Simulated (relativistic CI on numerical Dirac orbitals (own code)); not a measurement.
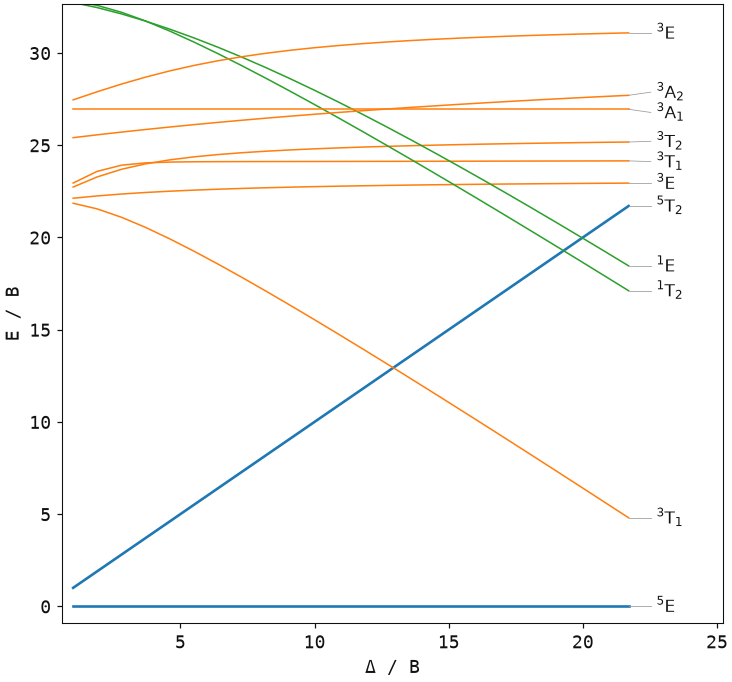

Energies of the terms of d⁶ in a tetrahedral field as Δ is swept, with B = 370 cm⁻¹, C = 1,660 cm⁻¹. Parametric ligand-field model of a d shell (Racah B and C, crystal field, no spin-orbit coupling), computed by exact diagonalisation. Parity subscripts are left off.

**Describe the ground state along the sweep.**

The ground term is ⁵E over the whole range. At Δ/B = 21.7 the lowest spin-allowed transitions from ⁵E go to ⁵T₂ at 8,030 cm⁻¹ (1250 nm).
